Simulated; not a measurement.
# Charge states of Sb_N in AlN

Sb on an N site (Sb_N) in AlN (F4̄3m), in a supercell of 54 atoms. The energies are r²SCAN results of an electronic-structure code. Formation energies are given with chemical potentials of the pure elements. For N that is the N-rich limit. Other conditions shift all charge states alike, by an amount that depends on the compounds of Sb too. Each straight piece belongs to one charge state, whose charge is the slope; dots mark the transition levels.

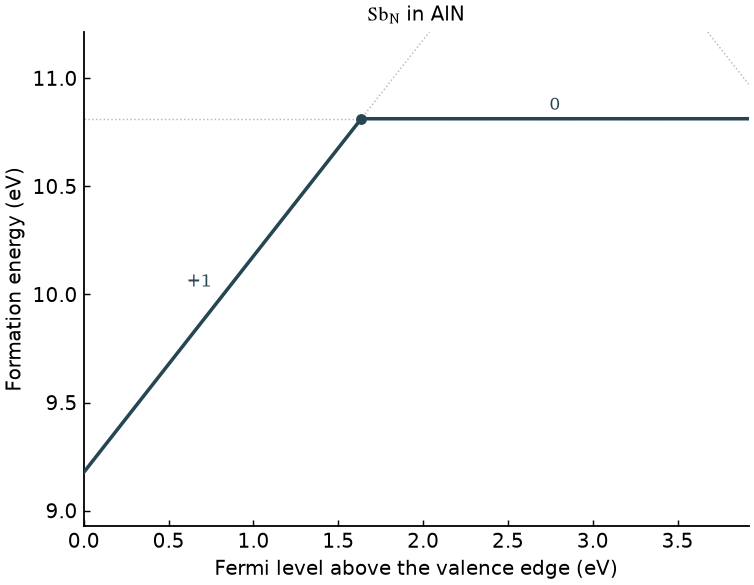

As the Fermi level rises through the gap, the lowest state goes +1 → 0. The transition level is ε(+1/0) = 1.64 eV, counted from the valence edge. ε(0/−1) lies less than 0.2 eV outside the gap, too little to rule it out inside.

Charge states from +1 to −1 were run. Charged states carry corrections for the periodic images and the potential's zero, of up to 0.76 eV. The gap is 3.92 eV in r²SCAN, as a rule still less than the measured one. Sb is taken from the pure element. If one of its compounds is more stable under these conditions, the defect costs more, by the same amount in every charge state. Whether AlN takes this structure at room conditions isn't tested here.

Values given without a source come from calculations.

Measured cost of this study's runs, whether or not they are used above, all on 4 threads of Arm Neoverse V2, shared host:

| run | level | formula | atoms | charge | k-mesh | cutoff | runs | wall time |
| --- | --- | --- | --- | --- | --- | --- | --- | --- |
| relaxation of atoms | r2SCAN, spin-polarised | Al27SbN26 | 54 | -1 | 1×1×1 | 500 eV | 1 | 3.3 min |
| relaxation of atoms | r2SCAN | Al27SbN26 | 54 | 0 | 1×1×1 | 500 eV | 1 | 51 s |
| relaxation of atoms | r2SCAN, spin-polarised | Al27SbN26 | 54 | +1 | 1×1×1 | 500 eV | 1 | 2.7 min |
| relaxation of atoms and bands | r2SCAN | AlN | 2 | 0 | 3×3×3 | 500 eV | 1 | 1.8 s |
| SCF and fields at the nuclei, from a saved state | r2SCAN, spin-polarised | Al27SbN26 | 54 | -1 | 2×2×2 | 500 eV | 1 | 1.7 min |
| SCF, from a saved state | r2SCAN | Al27SbN26 | 54 | 0 | 2×2×2 | 500 eV | 3 | 30 to 41 s each |
| SCF and fields at the nuclei, from a saved state | r2SCAN, spin-polarised | Al27SbN26 | 54 | +1 | 2×2×2 | 500 eV | 1 | 1.7 min |
| SCF and bands | r2SCAN | AlN | 2 | 0 | 6×6×6 | 500 eV | 1 | 1.4 s |
| place-levels (post-processing) | r2SCAN | Al27SbN26 | 54 | 0 | – | – | 1 | 0.27 s |

Each time is that of one step. Some steps read the files of earlier runs, which need not all be listed here.
